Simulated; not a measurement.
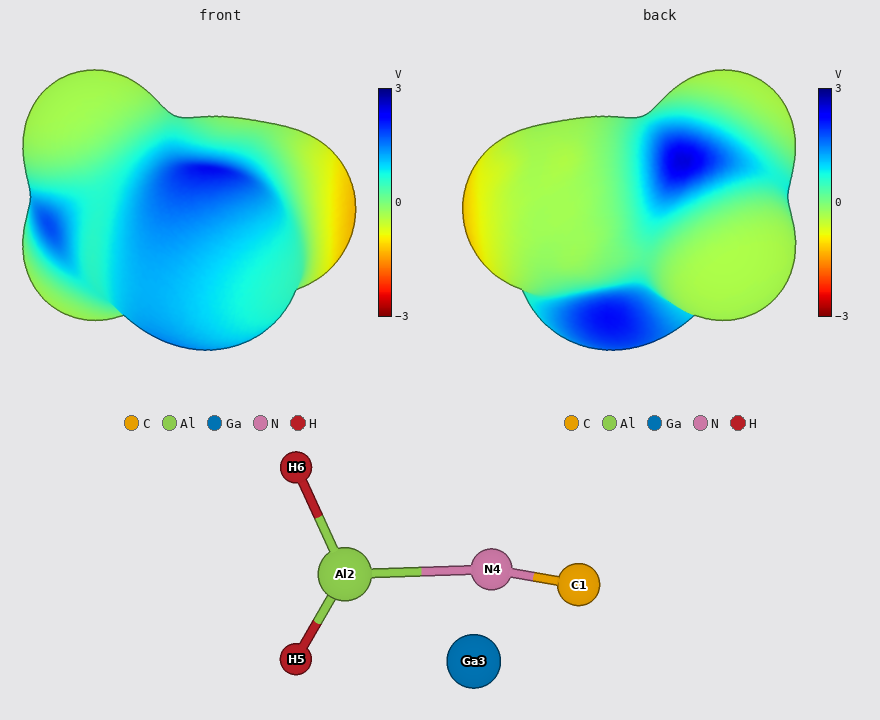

Figure. CH₂AlGaN (doublet). The electrostatic potential painted on the density surface at 0.002 e/bohr³, seen from the front and from behind; the colour scale runs from red (negative) to blue (positive). The bare structure is drawn below in the same view.

Geometry: r2SCAN-D4/def2-SVP.

Level of theory: isolated molecule in a Gaussian basis; Kohn-Sham density functional theory, functional PBE0.

The calculation's input:

```
crystal:
  periodic: [false, false, false]
  atoms:
    - symbol: C
      position_ang: [-2.194184, -0.417318, 0.690066]
    - symbol: Al
      position_ang: [-0.738896, -2.919812, -0.224409]
    - symbol: Ga
      position_ang: [0.239957, -0.502220, 0.910961]
    - symbol: N
      position_ang: [-1.901130, -1.494102, 0.261158]
    - symbol: H
      position_ang: [-0.488687, -2.999429, -1.785039]
    - symbol: H
      position_ang: [-0.763313, -4.110174, 0.818117]
basis:
  gaussian:
    orbitals: def2-TZVPD
magnetization:
  spin_polarized: true
  initial_magnetization: 1
hamiltonian:
  xc: pbe0
output: {forces: true, orbitals: {seedname: orbitals}}
```

Run with:

```sh
dft run input.yaml --threads 2 --pin off --max-ram 4350MiB --events-out events.jsonl --progress --plain --runs-dir runs
```

Q: Where is the surface potential most negative and most positive?

A: The most negative region (about −1.2 V) lies over C1, the most positive (about +2.4 V) over Al2.

Q: How polar is the molecule by this calculation?

A: Its dipole moment is 2.09 D.

Time and hardware: the run behind this (6 atoms in its input) took 9.6 s on 2 threads of Intel Xeon Platinum 8259CL (Skylake/Cascade Lake). The host was shared, and the program was a development build.
